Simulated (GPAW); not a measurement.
# What passes: Na chain with one Cu atom in line

The transmission of a Na chain with one Cu atom in line, at zero bias (PBE in GPAW, DZP basis). The grey steps count the channels that the perfect lead has open at each energy, the most that could pass. Both spins are treated alike.

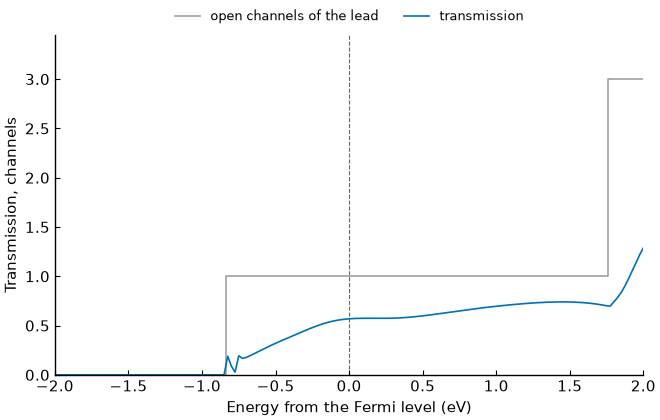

At the Fermi level the lead offers one channel for each spin, of which 0.569 gets through. That makes a conductance of 0.569 G₀ (G₀ = 2e²/h). The leads are straight, evenly spaced chains, which a free chain of such atoms needn't be.

Unless a measurement is named, the values are calculated.

The run (GPAW, transmission, PBE, LCAO, Na14Cu, 15 atoms, k-mesh 1×1×2, basis dzp, transverse mesh 1×1) took 1.7 min on 1 thread of Arm Neoverse V1, shared host.
